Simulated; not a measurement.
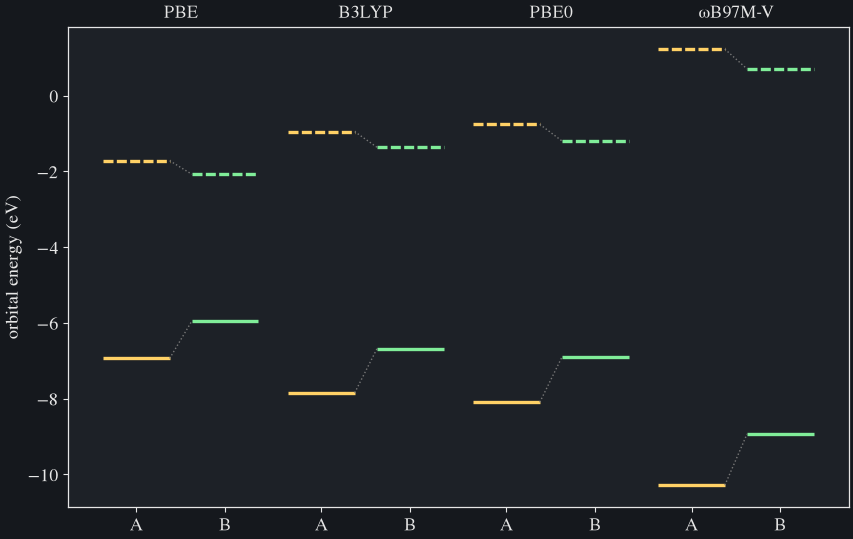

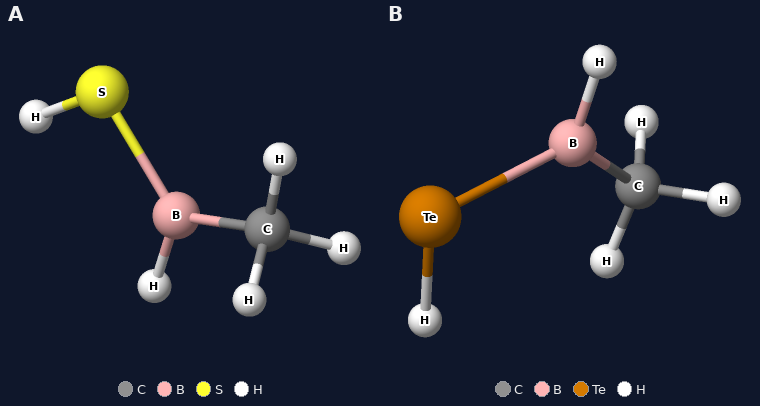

One change: A, CH₅BS (SMILES CBS), becomes B, CH₅BTe (SMILES CB[TeH]). SH on B is replaced by TeH. HOMO (solid) and LUMO (dashed) computed in def2-TZVPP at PBE0-D4/def2-TZVP geometries, both minima by their frequencies, gas phase. Empty levels above zero depend strongly on the basis.

> What does the change do to HOMO and LUMO?

PBE: the HOMO rises by 0.99 eV, the LUMO falls by 0.36 eV, and the separation goes from 5.22 to 3.87 eV. B3LYP: the HOMO rises by 1.16 eV, the LUMO falls by 0.41 eV, and the separation goes from 6.90 to 5.32 eV. PBE0: the HOMO rises by 1.20 eV, the LUMO falls by 0.44 eV, and the separation goes from 7.34 to 5.70 eV. ωB97M-V: the HOMO rises by 1.35 eV, the LUMO falls by 0.52 eV, and the separation goes from 11.52 to 9.64 eV.

> Do the functionals agree on the effect?

They agree on the direction for both levels; the HOMO shift lies between 0.99 and 1.35 eV and the LUMO shift between −0.52 and −0.36 eV, while the separations themselves differ by up to 6.3 eV between functionals.

Note: core potentials past krypton; spin-orbit coupling is left out, and with Te it can shift these values.
